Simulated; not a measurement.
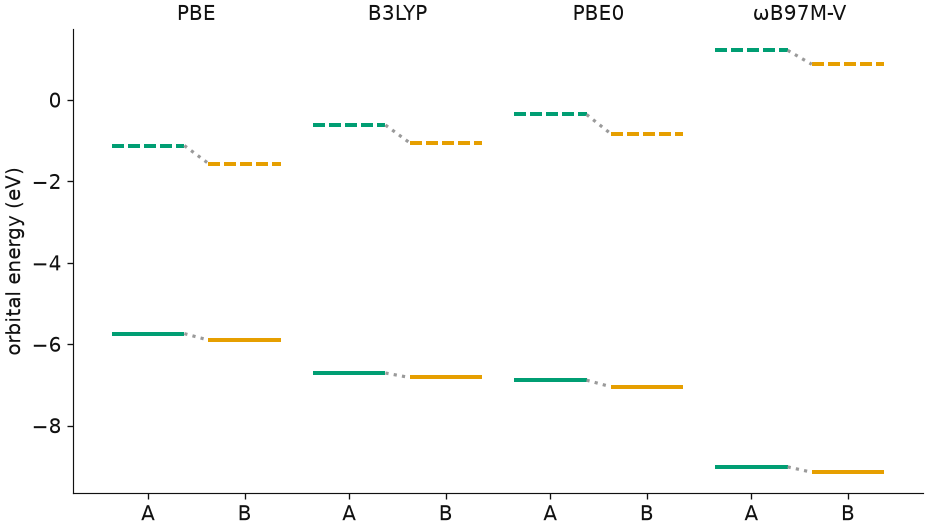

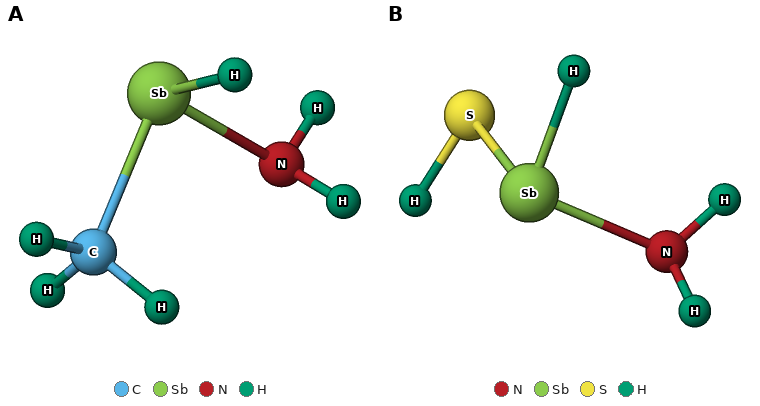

One change: A, CH₆NSb (SMILES [CH3][SbH][NH2]), becomes B, SbNH₄S (SMILES [NH2][SbH][SH]). CH₃ on Sb is replaced by SH. HOMO (solid) and LUMO (dashed) computed in def2-TZVPP at PBE0-D4/def2-TZVP geometries, both minima by their frequencies, gas phase. Empty levels above zero depend strongly on the basis.

What does the change do to HOMO and LUMO?

PBE: the HOMO falls by 0.16 eV, the LUMO falls by 0.44 eV, and the separation goes from 4.62 to 4.34 eV. B3LYP: the HOMO falls by 0.11 eV, the LUMO falls by 0.43 eV, and the separation goes from 6.09 to 5.77 eV. PBE0: the HOMO falls by 0.16 eV, the LUMO falls by 0.47 eV, and the separation goes from 6.53 to 6.22 eV. ωB97M-V: the HOMO falls by 0.13 eV, the LUMO falls by 0.34 eV, and the separation goes from 10.23 to 10.02 eV.

Do the functionals agree on the effect?

They agree on the direction for both levels; the HOMO shift lies between −0.16 and −0.11 eV and the LUMO shift between −0.47 and −0.34 eV, while the separations themselves differ by up to 5.7 eV between functionals.

Known limits of this run: core potentials past krypton; spin-orbit coupling is left out, and with Sb it can shift these values.
